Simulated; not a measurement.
## GaH2Cl2O: molecular dynamics (part 1 of 3)

System: GaH2Cl2O, multiplicity 2.
Method: UKS BLYP/def2-SVP.

It belongs to a series of runs on one base structure; here: dynamics from the highest image of the converged band. Figures and captions count atoms from 1; the log counts them from 0 in places.

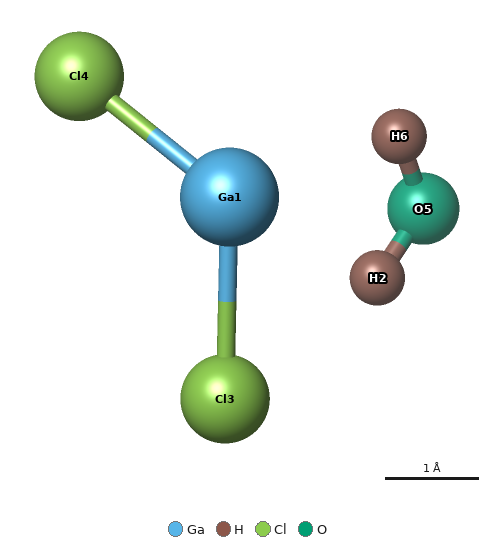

*The input geometry (ball-and-stick view, seen at a tilt; atoms are numbered from 1 in the order of the input). Sticks mark near contacts.*

Bond lengths as drawn: Cl–Ga 2.22 to 2.23 Å and H–O 0.98 Å.

Input:
```yaml
crystal:
  periodic: [false, false, false]
  atoms:
    - { symbol: Ga, position_ang: [-0.172518, -0.81603, -0.246565] }
    - { symbol: H, position_ang: [0.639414, 0.195943, 2.211171] }
    - { symbol: Cl, position_ang: [1.733594, 0.347824, -0.232362] }
    - { symbol: Cl, position_ang: [-2.049623, 0.148052, -0.928302] }
    - { symbol: O, position_ang: [0.009186, -0.071007, 2.910436] }
    - { symbol: H, position_ang: [-0.674453, -0.605884, 2.462722] }
magnetization:
  spin_polarized: true
  initial_magnetization: 1
basis:
  gaussian: { orbitals: def2-SVP }
hamiltonian:
  xc: blyp
md:
  timestep: 0.5
  n_steps: 200
  ensemble: nve
  temperature: 100.0
  initial_velocities: maxwell_boltzmann
  seed: 7873
```

Machine: 4 threads of Arm Neoverse V2, 24 GiB of memory available, shared host.

Launch command:
```bash
dft run input.yaml --threads 4 --pin off --max-ram 5120MiB --backend cpu --events-out ev --progress --plain --runs-dir out
```

What the program printed:
```
Engine: dft, aarch64-unknown-linux-gnu
Functional definition: BLYP
  parameter beta = 0.0042
  parameter a = 0.04918
  parameter b = 0.132
  parameter c = 0.2533
  parameter d = 0.349
  exchange = b88_x(beta = beta)
  correlation = lyp_c(a = a, b = b, c = c, d = d)
1004 factors; their error is unknown
mean field evaluation 1: about -79483.3117 eV, gradient 4.4e1 eV
mean field evaluation 2: about -79370.1021 eV, gradient 1.3e2 eV
mean field evaluation 4: about -79489.1890 eV, gradient 1.3e1 eV
mean field evaluation 8: about -79490.0141 eV, gradient 2.5e-1 eV
mean field evaluation 16: about -79489.9622 eV, gradient 4.1e-4 eV
mean field -79489.96215844 eV, -2921.2022290911 hartree, gradient 3.3e-5 eV, S^2 0.751443; 1 other end points of the search recorded, 0 dependent functions left out
the calculation of the forces begins
reference -79489.96245935 eV, -2921.2022401494 hartree; 38, 37 occupied and 54, 55 virtual orbitals, 1004 factors
md step     0: t =     0.00 fs  T =   100.0 K  F+E_penalty+E_count = -79489.96215844 eV  E_kin = 0.051704 eV  conserved = -79489.91045444 eV  (44 SCF iters)
these checks for a lower state are left out or cut short: starts, cluster_reference, orbital_swaps, neighbouring_geometries, increment
1004 factors; their error is unknown
mean field -79489.96168592 eV, -2921.2022117265 hartree, gradient 5.1e-5 eV, S^2 0.751443; 0 other end points of the search recorded, 0 dependent functions left out
the calculation of the forces begins
reference -79489.96198683 eV, -2921.2022227847 hartree; 38, 37 occupied and 54, 55 virtual orbitals, 1004 factors
md step     1: t =     0.50 fs  T =    99.1 K  F+E_penalty+E_count = -79489.96168592 eV  E_kin = 0.051246 eV  conserved = -79489.91044037 eV  (29 SCF iters)
[... from here on the SCF iterations and repeated set-up lines of each step are left out, up to the last step ...]
md step     2: t =     1.00 fs  T =    96.8 K  F+E_penalty+E_count = -79489.96047983 eV  E_kin = 0.050071 eV  conserved = -79489.91040848 eV  (29 SCF iters)
md step     3: t =     1.50 fs  T =    94.1 K  F+E_penalty+E_count = -79489.95902692 eV  E_kin = 0.048653 eV  conserved = -79489.91037396 eV  (29 SCF iters)
md step     4: t =     2.00 fs  T =    91.9 K  F+E_penalty+E_count = -79489.95785734 eV  E_kin = 0.047504 eV  conserved = -79489.91035303 eV  (29 SCF iters)
md step     5: t =     2.50 fs  T =    90.8 K  F+E_penalty+E_count = -79489.95729410 eV  E_kin = 0.046939 eV  conserved = -79489.91035505 eV  (29 SCF iters)
md step     6: t =     3.00 fs  T =    90.8 K  F+E_penalty+E_count = -79489.95730914 eV  E_kin = 0.046931 eV  conserved = -79489.91037770 eV  (29 SCF iters)
md step     7: t =     3.50 fs  T =    91.2 K  F+E_penalty+E_count = -79489.95755779 eV  E_kin = 0.047149 eV  conserved = -79489.91040840 eV  (29 SCF iters)
md step     8: t =     4.00 fs  T =    91.2 K  F+E_penalty+E_count = -79489.95757110 eV  E_kin = 0.047140 eV  conserved = -79489.91043108 eV  (29 SCF iters)
md step     9: t =     4.50 fs  T =    90.1 K  F+E_penalty+E_count = -79489.95700469 eV  E_kin = 0.046571 eV  conserved = -79489.91043382 eV  (29 SCF iters)
md step    10: t =     5.00 fs  T =    87.8 K  F+E_penalty+E_count = -79489.95582216 eV  E_kin = 0.045408 eV  conserved = -79489.91041465 eV  (29 SCF iters)
md step    11: t =     5.50 fs  T =    85.0 K  F+E_penalty+E_count = -79489.95432492 eV  E_kin = 0.043943 eV  conserved = -79489.91038235 eV  (29 SCF iters)
md step    12: t =     6.00 fs  T =    82.5 K  F+E_penalty+E_count = -79489.95301593 eV  E_kin = 0.042664 eV  conserved = -79489.91035229 eV  (25 SCF iters)
md step    13: t =     6.50 fs  T =    81.3 K  F+E_penalty+E_count = -79489.95236097 eV  E_kin = 0.042022 eV  conserved = -79489.91033931 eV  (25 SCF iters)
md step    14: t =     7.00 fs  T =    81.6 K  F+E_penalty+E_count = -79489.95255966 eV  E_kin = 0.042209 eV  conserved = -79489.91035044 eV  (25 SCF iters)
md step    15: t =     7.50 fs  T =    83.3 K  F+E_penalty+E_count = -79489.95343760 eV  E_kin = 0.043056 eV  conserved = -79489.91038128 eV  (25 SCF iters)
md step    16: t =     8.00 fs  T =    85.3 K  F+E_penalty+E_count = -79489.95451528 eV  E_kin = 0.044097 eV  conserved = -79489.91041804 eV  (29 SCF iters)
md step    17: t =     8.50 fs  T =    86.6 K  F+E_penalty+E_count = -79489.95522309 eV  E_kin = 0.044779 eV  conserved = -79489.91044385 eV  (29 SCF iters)
md step    18: t =     9.00 fs  T =    86.5 K  F+E_penalty+E_count = -79489.95516119 eV  E_kin = 0.044714 eV  conserved = -79489.91044711 eV  (28 SCF iters)
md step    19: t =     9.50 fs  T =    84.8 K  F+E_penalty+E_count = -79489.95427869 eV  E_kin = 0.043852 eV  conserved = -79489.91042710 eV  (29 SCF iters)
md step    20: t =    10.00 fs  T =    82.2 K  F+E_penalty+E_count = -79489.95288621 eV  E_kin = 0.042492 eV  conserved = -79489.91039411 eV  (29 SCF iters)
md step    21: t =    10.50 fs  T =    79.6 K  F+E_penalty+E_count = -79489.95149538 eV  E_kin = 0.041131 eV  conserved = -79489.91036469 eV  (26 SCF iters)
md step    22: t =    11.00 fs  T =    77.8 K  F+E_penalty+E_count = -79489.95056233 eV  E_kin = 0.040209 eV  conserved = -79489.91035341 eV  (26 SCF iters)
md step    23: t =    11.50 fs  T =    77.2 K  F+E_penalty+E_count = -79489.95026237 eV  E_kin = 0.039897 eV  conserved = -79489.91036552 eV  (26 SCF iters)
md step    24: t =    12.00 fs  T =    77.4 K  F+E_penalty+E_count = -79489.95040816 eV  E_kin = 0.040014 eV  conserved = -79489.91039447 eV  (25 SCF iters)
md step    25: t =    12.50 fs  T =    77.6 K  F+E_penalty+E_count = -79489.95054962 eV  E_kin = 0.040124 eV  conserved = -79489.91042566 eV  (26 SCF iters)
md step    26: t =    13.00 fs  T =    76.9 K  F+E_penalty+E_count = -79489.95020049 eV  E_kin = 0.039757 eV  conserved = -79489.91044364 eV  (29 SCF iters)
md step    27: t =    13.50 fs  T =    74.7 K  F+E_penalty+E_count = -79489.94907822 eV  E_kin = 0.038639 eV  conserved = -79489.91043946 eV  (29 SCF iters)
md step    28: t =    14.00 fs  T =    71.2 K  F+E_penalty+E_count = -79489.94724445 eV  E_kin = 0.036830 eV  conserved = -79489.91041452 eV  (25 SCF iters)
md step    29: t =    14.50 fs  T =    67.1 K  F+E_penalty+E_count = -79489.94508574 eV  E_kin = 0.034707 eV  conserved = -79489.91037923 eV  (26 SCF iters)
md step    30: t =    15.00 fs  T =    63.4 K  F+E_penalty+E_count = -79489.94314927 eV  E_kin = 0.032800 eV  conserved = -79489.91034889 eV  (25 SCF iters)
md step    31: t =    15.50 fs  T =    61.1 K  F+E_penalty+E_count = -79489.94190622 eV  E_kin = 0.031570 eV  conserved = -79489.91033647 eV  (44 SCF iters)
md step    32: t =    16.00 fs  T =    60.3 K  F+E_penalty+E_count = -79489.94154965 eV  E_kin = 0.031203 eV  conserved = -79489.91034694 eV  (25 SCF iters)
md step    33: t =    16.50 fs  T =    61.0 K  F+E_penalty+E_count = -79489.94191686 eV  E_kin = 0.031542 eV  conserved = -79489.91037504 eV  (25 SCF iters)
md step    34: t =    17.00 fs  T =    62.2 K  F+E_penalty+E_count = -79489.94257116 eV  E_kin = 0.032164 eV  conserved = -79489.91040762 eV  (25 SCF iters)
md step    35: t =    17.50 fs  T =    63.0 K  F+E_penalty+E_count = -79489.94300611 eV  E_kin = 0.032576 eV  conserved = -79489.91042965 eV  (26 SCF iters)
md step    36: t =    18.00 fs  T =    62.8 K  F+E_penalty+E_count = -79489.94287868 eV  E_kin = 0.032447 eV  conserved = -79489.91043119 eV  (26 SCF iters)
md step    37: t =    18.50 fs  T =    61.4 K  F+E_penalty+E_count = -79489.94216388 eV  E_kin = 0.031752 eV  conserved = -79489.91041198 eV  (26 SCF iters)
md step    38: t =    19.00 fs  T =    59.5 K  F+E_penalty+E_count = -79489.94115821 eV  E_kin = 0.030776 eV  conserved = -79489.91038185 eV  (26 SCF iters)
md step    39: t =    19.50 fs  T =    58.0 K  F+E_penalty+E_count = -79489.94032659 eV  E_kin = 0.029970 eV  conserved = -79489.91035615 eV  (26 SCF iters)
md step    40: t =    20.00 fs  T =    57.5 K  F+E_penalty+E_count = -79489.94006349 eV  E_kin = 0.029715 eV  conserved = -79489.91034869 eV  (24 SCF iters)
md step    41: t =    20.50 fs  T =    58.3 K  F+E_penalty+E_count = -79489.94048302 eV  E_kin = 0.030119 eV  conserved = -79489.91036403 eV  (26 SCF iters)
md step    42: t =    21.00 fs  T =    59.9 K  F+E_penalty+E_count = -79489.94134733 eV  E_kin = 0.030952 eV  conserved = -79489.91039547 eV  (26 SCF iters)
md step    43: t =    21.50 fs  T =    61.4 K  F+E_penalty+E_count = -79489.94217040 eV  E_kin = 0.031742 eV  conserved = -79489.91042818 eV  (26 SCF iters)
md step    44: t =    22.00 fs  T =    61.9 K  F+E_penalty+E_count = -79489.94244705 eV  E_kin = 0.032000 eV  conserved = -79489.91044657 eV  (26 SCF iters)
md step    45: t =    22.50 fs  T =    60.8 K  F+E_penalty+E_count = -79489.94189421 eV  E_kin = 0.031452 eV  conserved = -79489.91044175 eV  (26 SCF iters)
md step    46: t =    23.00 fs  T =    58.4 K  F+E_penalty+E_count = -79489.94058885 eV  E_kin = 0.030173 eV  conserved = -79489.91041557 eV  (26 SCF iters)
md step    47: t =    23.50 fs  T =    55.2 K  F+E_penalty+E_count = -79489.93893911 eV  E_kin = 0.028559 eV  conserved = -79489.91037974 eV  (26 SCF iters)
md step    48: t =    24.00 fs  T =    52.5 K  F+E_penalty+E_count = -79489.93750232 eV  E_kin = 0.027152 eV  conserved = -79489.91035046 eV  (26 SCF iters)
md step    49: t =    24.50 fs  T =    51.0 K  F+E_penalty+E_count = -79489.93673346 eV  E_kin = 0.026393 eV  conserved = -79489.91034092 eV  (25 SCF iters)
md step    50: t =    25.00 fs  T =    51.1 K  F+E_penalty+E_count = -79489.93678109 eV  E_kin = 0.026426 eV  conserved = -79489.91035497 eV  (25 SCF iters)
md step    51: t =    25.50 fs  T =    52.3 K  F+E_penalty+E_count = -79489.93742817 eV  E_kin = 0.027043 eV  conserved = -79489.91038516 eV  (25 SCF iters)
md step    52: t =    26.00 fs  T =    53.8 K  F+E_penalty+E_count = -79489.93820813 eV  E_kin = 0.027792 eV  conserved = -79489.91041617 eV  (26 SCF iters)
md step    53: t =    26.50 fs  T =    54.6 K  F+E_penalty+E_count = -79489.93864195 eV  E_kin = 0.028210 eV  conserved = -79489.91043235 eV  (26 SCF iters)
md step    54: t =    27.00 fs  T =    54.3 K  F+E_penalty+E_count = -79489.93848188 eV  E_kin = 0.028057 eV  conserved = -79489.91042507 eV  (25 SCF iters)
md step    55: t =    27.50 fs  T =    53.1 K  F+E_penalty+E_count = -79489.93784385 eV  E_kin = 0.027446 eV  conserved = -79489.91039741 eV  (25 SCF iters)
md step    56: t =    28.00 fs  T =    51.8 K  F+E_penalty+E_count = -79489.93715896 eV  E_kin = 0.026796 eV  conserved = -79489.91036282 eV  (25 SCF iters)
md step    57: t =    28.50 fs  T =    51.5 K  F+E_penalty+E_count = -79489.93696336 eV  E_kin = 0.026624 eV  conserved = -79489.91033894 eV  (24 SCF iters)
md step    58: t =    29.00 fs  T =    52.8 K  F+E_penalty+E_count = -79489.93762599 eV  E_kin = 0.027288 eV  conserved = -79489.91033848 eV  (25 SCF iters)
md step    59: t =    29.50 fs  T =    55.7 K  F+E_penalty+E_count = -79489.93915320 eV  E_kin = 0.028791 eV  conserved = -79489.91036248 eV  (25 SCF iters)
md step    60: t =    30.00 fs  T =    59.5 K  F+E_penalty+E_count = -79489.94117237 eV  E_kin = 0.030773 eV  conserved = -79489.91039984 eV  (25 SCF iters)
md step    61: t =    30.50 fs  T =    63.2 K  F+E_penalty+E_count = -79489.94310312 eV  E_kin = 0.032670 eV  conserved = -79489.91043312 eV  (26 SCF iters)
md step    62: t =    31.00 fs  T =    65.7 K  F+E_penalty+E_count = -79489.94442692 eV  E_kin = 0.033980 eV  conserved = -79489.91044733 eV  (25 SCF iters)
md step    63: t =    31.50 fs  T =    66.7 K  F+E_penalty+E_count = -79489.94491989 eV  E_kin = 0.034483 eV  conserved = -79489.91043697 eV  (26 SCF iters)
md step    64: t =    32.00 fs  T =    66.4 K  F+E_penalty+E_count = -79489.94473992 eV  E_kin = 0.034332 eV  conserved = -79489.91040800 eV  (26 SCF iters)
md step    65: t =    32.50 fs  T =    65.7 K  F+E_penalty+E_count = -79489.94433478 eV  E_kin = 0.033960 eV  conserved = -79489.91037469 eV  (25 SCF iters)
md step    66: t =    33.00 fs  T =    65.5 K  F+E_penalty+E_count = -79489.94422106 eV  E_kin = 0.033868 eV  conserved = -79489.91035275 eV  (44 SCF iters)
md step    67: t =    33.50 fs  T =    66.5 K  F+E_penalty+E_count = -79489.94474015 eV  E_kin = 0.034388 eV  conserved = -79489.91035204 eV  (26 SCF iters)
md step    68: t =    34.00 fs  T =    68.7 K  F+E_penalty+E_count = -79489.94590450 eV  E_kin = 0.035532 eV  conserved = -79489.91037216 eV  (26 SCF iters)
md step    69: t =    34.50 fs  T =    71.6 K  F+E_penalty+E_count = -79489.94740295 eV  E_kin = 0.037000 eV  conserved = -79489.91040291 eV  (25 SCF iters)
md step    70: t =    35.00 fs  T =    74.1 K  F+E_penalty+E_count = -79489.94875921 eV  E_kin = 0.038330 eV  conserved = -79489.91042910 eV  (26 SCF iters)
md step    71: t =    35.50 fs  T =    75.7 K  F+E_penalty+E_count = -79489.94956784 eV  E_kin = 0.039130 eV  conserved = -79489.91043776 eV  (30 SCF iters)
md step    72: t =    36.00 fs  T =    76.0 K  F+E_penalty+E_count = -79489.94969776 eV  E_kin = 0.039274 eV  conserved = -79489.91042358 eV  (30 SCF iters)
md step    73: t =    36.50 fs  T =    75.4 K  F+E_penalty+E_count = -79489.94937176 eV  E_kin = 0.038980 eV  conserved = -79489.91039214 eV  (26 SCF iters)
md step    74: t =    37.00 fs  T =    74.9 K  F+E_penalty+E_count = -79489.94908111 eV  E_kin = 0.038724 eV  conserved = -79489.91035704 eV  (25 SCF iters)
md step    75: t =    37.50 fs  T =    75.5 K  F+E_penalty+E_count = -79489.94937256 eV  E_kin = 0.039038 eV  conserved = -79489.91033418 eV  (26 SCF iters)
md step    76: t =    38.00 fs  T =    77.9 K  F+E_penalty+E_count = -79489.95060266 eV  E_kin = 0.040269 eV  conserved = -79489.91033379 eV  (26 SCF iters)
md step    77: t =    38.50 fs  T =    82.0 K  F+E_penalty+E_count = -79489.95277820 eV  E_kin = 0.042423 eV  conserved = -79489.91035558 eV  (26 SCF iters)
md step    78: t =    39.00 fs  T =    87.4 K  F+E_penalty+E_count = -79489.95556065 eV  E_kin = 0.045172 eV  conserved = -79489.91038874 eV  (29 SCF iters)
md step    79: t =    39.50 fs  T =    92.9 K  F+E_penalty+E_count = -79489.95843281 eV  E_kin = 0.048015 eV  conserved = -79489.91041742 eV  (29 SCF iters)
md step    80: t =    40.00 fs  T =    97.7 K  F+E_penalty+E_count = -79489.96094385 eV  E_kin = 0.050515 eV  conserved = -79489.91042844 eV  (29 SCF iters)
md step    81: t =    40.50 fs  T =   101.5 K  F+E_penalty+E_count = -79489.96291398 eV  E_kin = 0.052497 eV  conserved = -79489.91041727 eV  (29 SCF iters)
md step    82: t =    41.00 fs  T =   104.7 K  F+E_penalty+E_count = -79489.96450500 eV  E_kin = 0.054115 eV  conserved = -79489.91039019 eV  (29 SCF iters)
md step    83: t =    41.50 fs  T =   107.9 K  F+E_penalty+E_count = -79489.96612746 eV  E_kin = 0.055767 eV  conserved = -79489.91036051 eV  (28 SCF iters)
md step    84: t =    42.00 fs  T =   112.0 K  F+E_penalty+E_count = -79489.96823378 eV  E_kin = 0.057891 eV  conserved = -79489.91034276 eV  (29 SCF iters)
md step    85: t =    42.50 fs  T =   117.5 K  F+E_penalty+E_count = -79489.97109489 eV  E_kin = 0.060749 eV  conserved = -79489.91034559 eV  (29 SCF iters)
md step    86: t =    43.00 fs  T =   124.4 K  F+E_penalty+E_count = -79489.97466668 eV  E_kin = 0.064299 eV  conserved = -79489.91036777 eV  (28 SCF iters)
md step    87: t =    43.50 fs  T =   131.9 K  F+E_penalty+E_count = -79489.97861026 eV  E_kin = 0.068212 eV  conserved = -79489.91039862 eV  (29 SCF iters)
md step    88: t =    44.00 fs  T =   139.3 K  F+E_penalty+E_count = -79489.98245745 eV  E_kin = 0.072034 eV  conserved = -79489.91042297 eV  (29 SCF iters)
```
